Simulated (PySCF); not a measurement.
## Excited-state calculation, with input and output: Ga$_{24}$N$_{24}$H$_{16}$

- system: Ga$_{24}$N$_{24}$H$_{16}$ ((4,4) GaN nanotube piece)
- method: TDDFT PBE/def2-SVP, vertical, gas phase, core orbitals frozen in the response (PySCF 2.14.0)

The geometry comes from this level: GFN2-xTB.

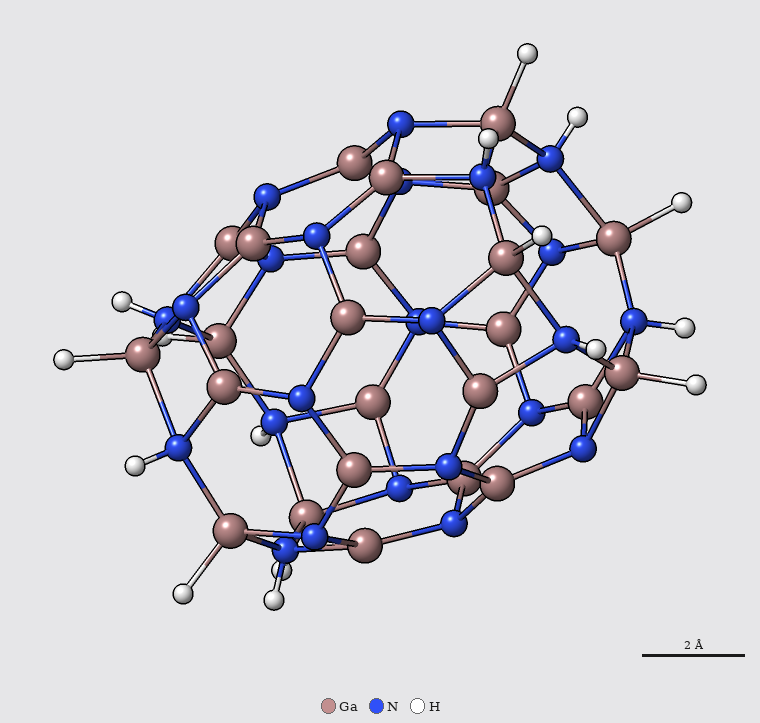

The structure (ball-and-stick view, seen at a tilt). Sticks mark near contacts. Bond lengths as drawn: Ga–H 1.56 to 1.57 Å, Ga–N 1.84 to 2.13 Å and H–N 1.03 Å.

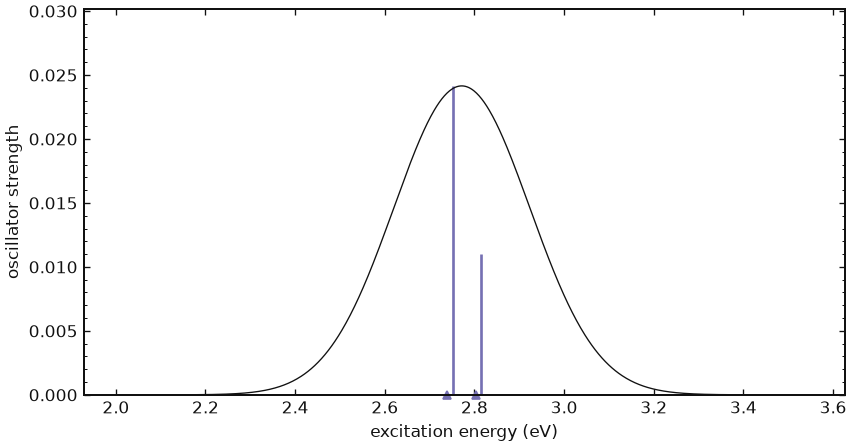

Computed excitations as sticks (degenerate states added up, dark ones marked on the axis), with a Gaussian envelope of 0.35 eV full width at half maximum, scaled to the tallest. Of the 6 states the lowest lies at 2.74 eV (f = 0.000); the strongest line is at 2.75 eV, or 450 nm (f = 0.024, summed over 2 states that lie within 0.004 eV).

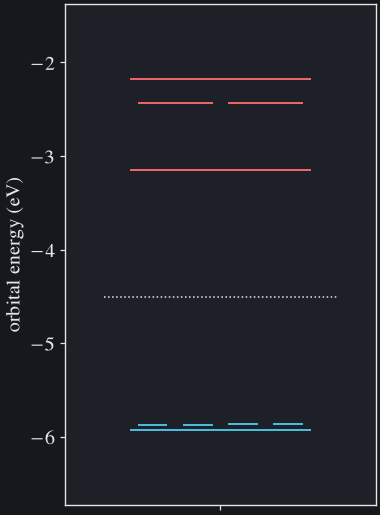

Orbital energies near the frontier; the dotted line parts filled from empty levels, and levels within 0.02 eV of each other stand side by side. Highest filled −5.86 eV, lowest empty −3.15 eV, 2.71 eV apart.

These pictures come from the run below.

## The input
```
{"job": {"kind": "uv", "basis": "def2-SVP", "grid": 1, "kgrid": 0, "vcut": null, "nstates": 6, "ntriplets": 2, "tda": false, "delta": ["ip_vertical"], "pop": true, "xc": "PBE"}, "charge": 0, "multiplicity": 1}
Ga     2.181912     1.703861    -4.085816
N      0.397647     2.533371    -4.044944
N     -1.860973     3.166243    -2.426965
Ga    -1.702277     2.183044    -4.084217
N     -2.530139     0.398194    -4.043322
N     -3.167767    -1.862247    -2.427710
Ga    -2.182179    -1.702910    -4.083831
N     -0.396094    -2.531844    -4.043147
N      1.863097    -3.169282    -2.427675
Ga     1.703710    -2.184274    -4.084878
N      2.529835    -0.398005    -4.044184
Ga     3.348248     0.016659    -2.281988
N      3.164600     1.861878    -2.428217
Ga     2.532454     2.489920    -0.819236
N      1.017072     3.581952    -0.778011
Ga    -0.016151     3.353906    -2.282086
N     -1.804381     3.238304     0.775712
Ga    -2.486315     2.531419    -0.818318
N     -3.574741     1.014432    -0.776628
Ga    -3.352211    -0.016589    -2.282891
N     -3.247486    -1.810671     0.777180
Ga    -2.534564    -2.486778    -0.817531
N     -1.012925    -3.567684    -0.775497
Ga     0.017921    -3.350711    -2.281818
N      1.811679    -3.246065     0.777504
Ga     2.488732    -2.535420    -0.818174
N      3.573210    -1.015535    -0.776995
Ga     3.549626    -0.033204     0.817346
N      3.238679     1.807397     0.775084
Ga     2.357285     2.383286     2.282434
N      0.924530     3.560446     2.428247
Ga     0.035228     3.554228     0.817461
N     -1.507591     2.071017     4.044081
Ga    -2.378022     2.355014     2.281761
N     -3.554360     0.922766     2.428247
Ga    -3.553049     0.031713     0.818672
N     -2.072007    -1.508215     4.045757
Ga    -2.358094    -2.379919     2.282571
N     -0.922313    -3.553379     2.427939
Ga    -0.030931    -3.549187     0.818988
N      1.509119    -2.070003     4.043850
Ga     2.383252    -2.358155     2.282587
N      3.556718    -0.922536     2.427264
Ga     2.747076    -0.338473     4.083809
N      2.070964     1.510379     4.043081
Ga     0.339590     2.749980     4.085418
Ga    -2.747844     0.339476     4.086840
Ga    -0.339143    -2.746622     4.085435
H      2.957542     2.197832    -5.351435
H      0.483463     3.286021    -4.737472
H     -2.201304     2.958910    -5.348999
H     -3.282193     0.484690    -4.736259
H     -2.957244    -2.201024    -5.349529
H     -0.482939    -3.285149    -4.734729
H      2.202162    -2.959751    -5.349543
H      3.283525    -0.483579    -4.735545
H     -1.979462     2.664576     4.735672
H     -2.665459    -1.980541     4.737194
H      1.980305    -2.662640     4.736707
H      3.646610    -0.534666     5.349806
H      2.664309     1.981287     4.735532
H      0.536855     3.649524     5.351463
H     -3.646378     0.538245     5.353009
H     -0.534976    -3.649201     5.349029
```

The first line tells a small driver script what to run in PySCF; the rest is the geometry in Å.

Launch command:
```bash
OMP_NUM_THREADS=8 python <driver script> task.json out
```

## What the program printed
```
start: PBE on a coarse grid of 307055 points
cycle   1  E = -47503.4869071388  dE = -3.671e+00  |g| = 4.180e+00  |ddm| = 1.187e+01
cycle   2  E = -47490.5495252597  dE =  1.294e+01  |g| = 8.428e+00  |ddm| = 1.482e+01
cycle   3  E = -47505.1776806947  dE = -1.463e+01  |g| = 2.043e+00  |ddm| = 1.340e+01
cycle   4  E = -47506.1122417912  dE = -9.346e-01  |g| = 5.637e-01  |ddm| = 2.130e+00
cycle   5  E = -47506.0914267263  dE =  2.082e-02  |g| = 6.480e-01  |ddm| = 1.183e+00
cycle   6  E = -47506.1843940450  dE = -9.297e-02  |g| = 1.306e-01  |ddm| = 6.558e-01
cycle   7  E = -47506.1885037914  dE = -4.110e-03  |g| = 3.760e-02  |ddm| = 1.548e-01
cycle   8  E = -47506.1888783202  dE = -3.745e-04  |g| = 8.073e-03  |ddm| = 4.919e-02
final grid: 307055 points
cycle   9  E = -47506.1888037839  dE =  7.454e-05  |g| = 1.893e-02  |ddm| = 2.764e-02
cycle  10  E = -47506.1880450083  dE =  7.588e-04  |g| = 5.987e-02  |ddm| = 7.676e-02
cycle  11  E = -47506.1888660815  dE = -8.211e-04  |g| = 1.022e-02  |ddm| = 6.210e-02
cycle  12  E = -47506.1888871474  dE = -2.107e-05  |g| = 1.042e-03  |ddm| = 1.016e-02
cycle  13  E = -47506.1888801494  dE =  6.998e-06  |g| = 2.785e-04  |ddm| = 1.287e-03
cycle  14  E = -47506.1888839128  dE = -3.763e-06  |g| = 8.844e-05  |ddm| = 3.355e-04
converged SCF energy = -47506.1888839128

Static polarisability (au): isotropic 727.145, principal 658.376 658.556 864.502

Singlet excitations
state   eV       nm        f      main configurations
  1   2.7395    452.6   0.00001   H->L 1.00
  2   2.7403    452.4   0.00001   H-1->L 1.00
  3   2.7525    450.4   0.01208   H-2->L 1.00
  4   2.7530    450.4   0.01207   H-3->L 1.00
  5   2.8027    442.4   0.00001   H-5->L 0.77, H-4->L 0.23
  6   2.8147    440.5   0.01101   H-4->L 0.77, H-5->L 0.23

Triplet excitations (Tamm-Dancoff, eV): 2.6796 2.6801
```

## Key numbers

- outcome: converged
- total energy: −47506.188884 hartree
- HOMO: −5.86 eV
- LUMO: −3.15 eV
- dipole moment: 0.02 D
- mean polarisability: 727.14 a.u.
- lowest singlet excitation: 2.74 eV
- hardware: 8 CPU threads, shared host
- wall time: 3.1 min (CPU time 15 min)
- peak memory: 6 GiB

## Notes

Spin–orbit coupling is left out, which matters for the heavy atoms. Checks after the run noted: ip_vertical: open-shell SCF did not converge.

Hardware used: 8 threads of Arm Neoverse V2. The machine was shared with other jobs.
